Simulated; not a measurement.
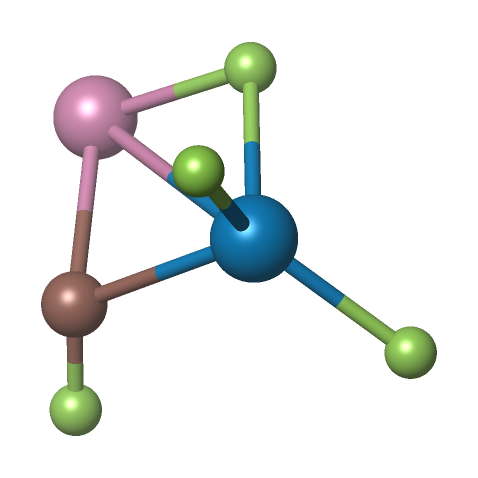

A ball-and-stick model of a molecule. Every bond is drawn as one stick, whatever its order. Colours: oxygen brown, silicon pink, aluminium blue, hydrogen green.

State: neutral, doublet.

Describe the molecule.

The molecule is AlH4OSi. The point group is C1. It is an open-shell species. Coordination, clear cases only: 1 O trigonal pyramidal.

More results for the same structure follow; atom numbers are the same in all pictures, views and colours differ. The computed structure is the end point of a PBE0-D4/def2-TZVP optimisation. No frequency run is at hand to confirm it as a minimum.

## Electronic properties

No frequency run is at hand to confirm it as a minimum. Properties computed with UKS PBE0-D4/def2-TZVPP.

Predict the main results.

- HOMO energy (Kohn–Sham orbital): −5.11 eV
- ⟨S²⟩ of the determinant: 0.760
- dispersion correction: −11.3 kJ/mol

## Dipole moment

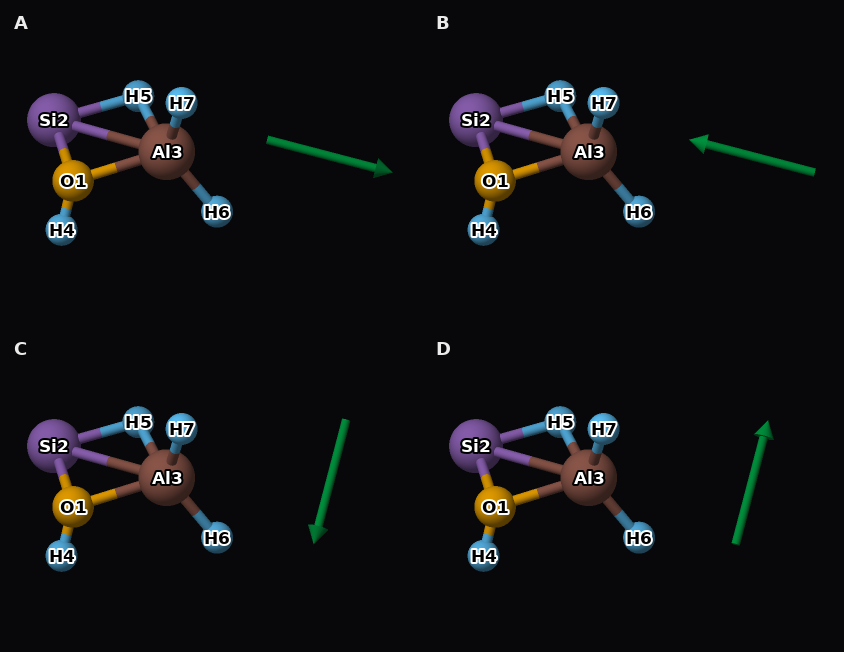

The same molecule four times, each with an arrow. No frequency run is at hand to confirm it as a minimum. Method: UKS PBE0-D4/def2-TZVP.

Which arrow points along the dipole moment, from the negative to the positive end?

C. The dipole moment is 1.83 D; it points from the side of H5 to the side of H4 (the outermost atoms at the two ends).

## Charges

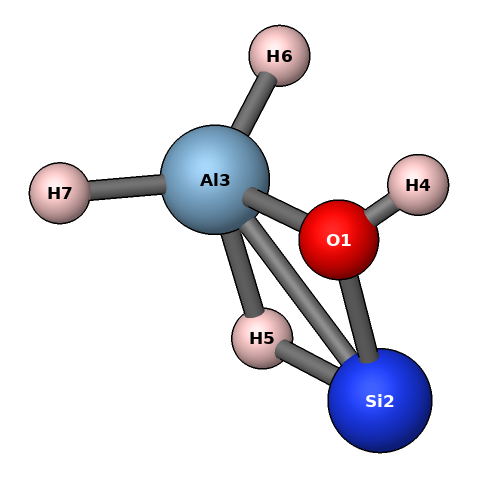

The questions are on Mulliken charges. No frequency run is at hand to confirm it as a minimum. Properties computed with UKS PBE0-D4/def2-TZVP.

Give the Mulliken charges atom by atom.

```csv
atom,value (e)
O1,−0.43
Si2,−0.02
Al3,0.32
H4,0.35
H5,0.00
H6,−0.11
H7,−0.11
```

Mulliken values depend strongly on the basis set and can even reverse the polarity of a bond.

Wall times with 7 atoms in the input: PBE0-D4/def2-TZVPP, 3.2 s; PBE0-D4/def2-TZVP, 25 s. They ran on 2 threads of Arm Neoverse V2. Launch command: `dft run in.yaml --threads 2 --pin off --events-out ev --progress --plain --max-ram 4352MiB`. This isn't a like-for-like benchmark. The hosts were shared, so the times are rough. The program was a development build.
